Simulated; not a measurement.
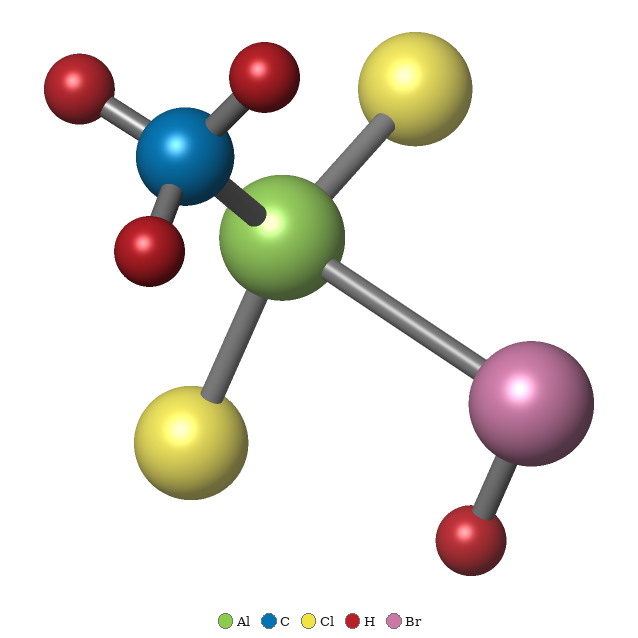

The picture shows a molecular structure as a ball-and-stick model.

The computed structure is the end point of a PBE0-D4/def2-TZVP optimisation.

Question: Which formula does it have?

Answer: CH₄AlBrCl₂, 9 atoms: 1 carbon, 4 hydrogen, 1 aluminium, 1 bromine and 2 chlorine.

Question: What is the point group of this geometry?

Answer: C1.

Question: How many sets of symmetry-equivalent atoms are there?

Answer: 9: 1 Al, 1 C, 1 Cl, 1 Cl, 1 H, 1 Br, 1 H, 1 H, 1 H.

More results for the same structure follow; atom numbers are the same in all pictures, views and colours differ.

Geometry

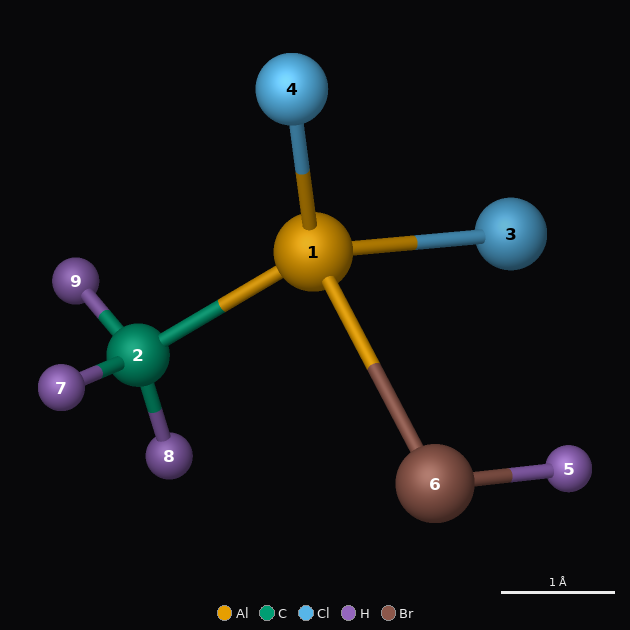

Atoms carry their numbers in the input.

What are the angles C2–Al1–Cl3, C2–Al1–Cl4, C2–Al1–Br6, Cl3–Al1–Cl4, Cl3–Al1–Br6, Cl4–Al1–Br6, Al1–C2–H7, Al1–C2–H8, Al1–C2–H9, Al1–Br6–H5?

| angle | degrees |
| --- | --- |
| C2–Al1–Cl3 | 120.2 |
| C2–Al1–Cl4 | 120.6 |
| C2–Al1–Br6 | 99.1 |
| Cl3–Al1–Cl4 | 115.2 |
| Cl3–Al1–Br6 | 92.5 |
| Cl4–Al1–Br6 | 98.2 |
| Al1–C2–H7 | 111.4 |
| Al1–C2–H8 | 111.6 |
| Al1–C2–H9 | 110.0 |
| Al1–Br6–H5 | 87.1 |

Thermal motion

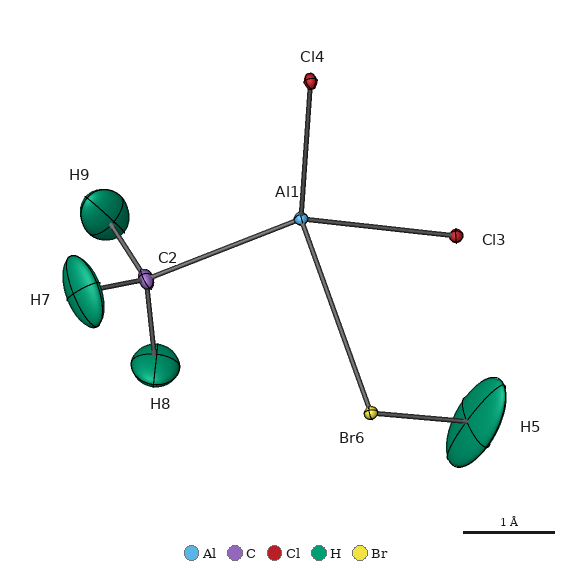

Displacement ellipsoids at the 50 % level, from the internal vibrations of the free molecule (harmonic, no overall translation or rotation; no half-axis is drawn under 0.075 Å). Vibrations computed with RKS PBE0-D4/def2-TZVP. Temperature: 0 K (zero-point motion alone).

List U_eq and the three principal root-mean-square amplitudes for each kind of atom.

```json
{"atom": "Al1", "U_eq (Å²)": "0.0020", "rms amplitudes (Å)": "0.039, 0.040, 0.054"}
{"atom": "C2", "U_eq (Å²)": "0.0050", "rms amplitudes (Å)": "0.051, 0.067, 0.088"}
{"atom": "Cl3", "U_eq (Å²)": "0.0019", "rms amplitudes (Å)": "0.030, 0.039, 0.057"}
{"atom": "Cl4", "U_eq (Å²)": "0.0020", "rms amplitudes (Å)": "0.029, 0.038, 0.060"}
{"atom": "H5", "U_eq (Å²)": "0.0766", "rms amplitudes (Å)": "0.082, 0.235, 0.410"}
{"atom": "Br6", "U_eq (Å²)": "0.00072", "rms amplitudes (Å)": "0.018, 0.024, 0.035"}
{"atom": "H7", "U_eq (Å²)": "0.0376", "rms amplitudes (Å)": "0.094, 0.173, 0.272"}
{"atom": "H8", "U_eq (Å²)": "0.0364", "rms amplitudes (Å)": "0.093, 0.173, 0.266"}
{"atom": "H9", "U_eq (Å²)": "0.0386", "rms amplitudes (Å)": "0.106, 0.174, 0.273"}
```

Charges

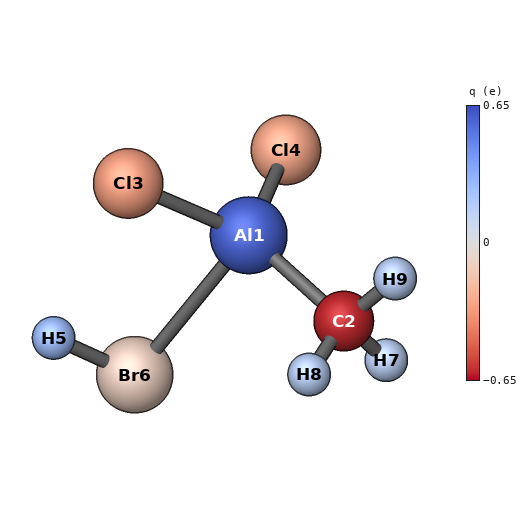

Atoms are coloured by their Mulliken charges. Properties computed with RKS PBE0-D4/def2-TZVP.

List the Mulliken charges.

```tsv
atom	value (e)
Al1	0.57
C2	−0.60
Cl3	−0.30
Cl4	−0.27
H5	0.25
Br6	−0.09
H7	0.15
H8	0.15
H9	0.15
```

Vibrations

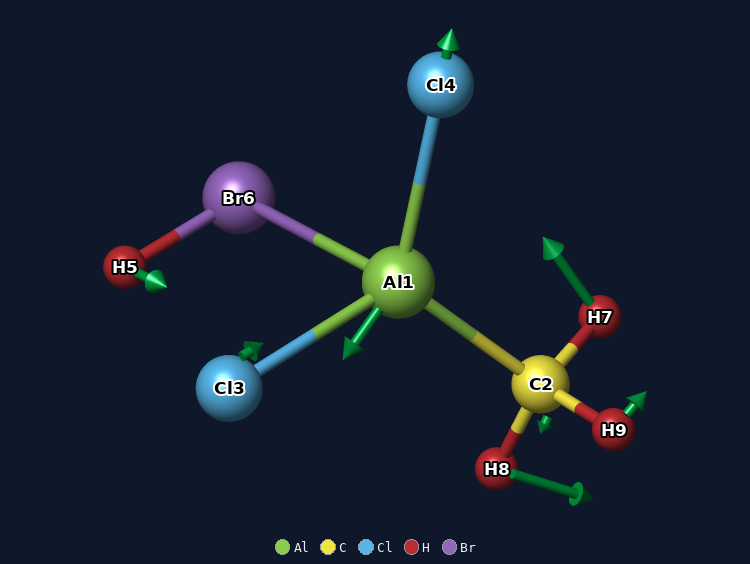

The arrows show one normal mode. Harmonic vibrations computed with RKS PBE0-D4/def2-TZVP at a stationary point of the same level.

Question: Estimate its harmonic wavenumber.

Answer: 546 cm⁻¹; it is mode 11 of 21 counted from the lowest.

Dipole moment

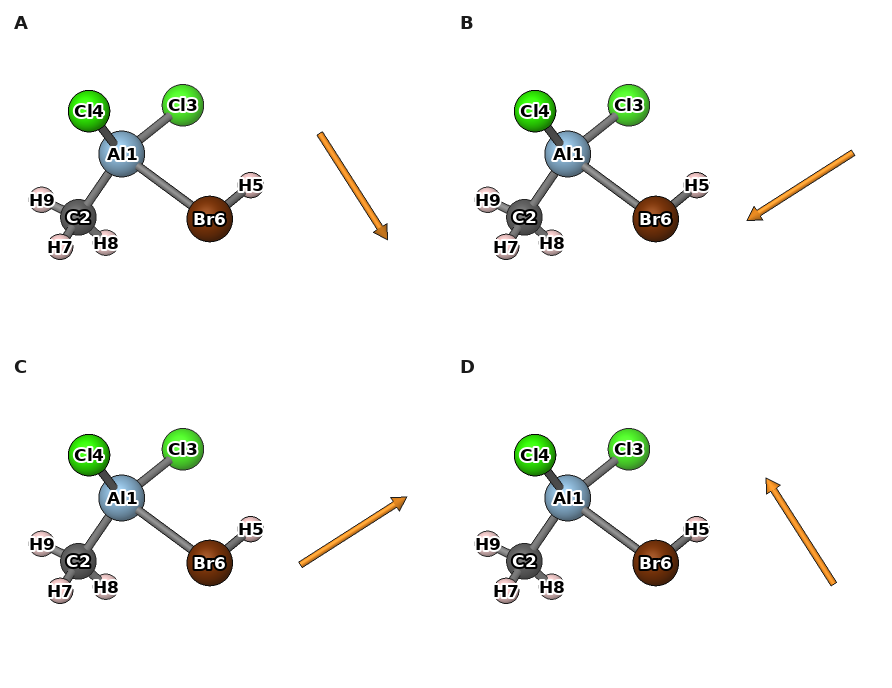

The same molecule four times, each with an arrow. Level of theory: RKS PBE0-D4/def2-TZVP.

Question: Which arrow points along the dipole moment, from the negative to the positive end?

Answer: A. The dipole moment is 3.18 D; it points from the side of Cl4 to the side of Br6 (the outermost atoms at the two ends).

Mulliken values depend strongly on the basis set and can even reverse the polarity of a bond.

Wall times with 9 atoms in the input: PBE0-D4/def2-TZVP vibrational analysis, 1.9 min; PBE0-D4/def2-TZVP, 2.1 min. They ran on 8 threads of Arm Neoverse V1. Launch command: `dft run in.yaml --threads 8 --pin off --events-out ev --progress --plain --max-ram 19148MiB`. The times give a sense of scale, and aren't a controlled comparison. The hosts were shared with other jobs. The program was a development build.
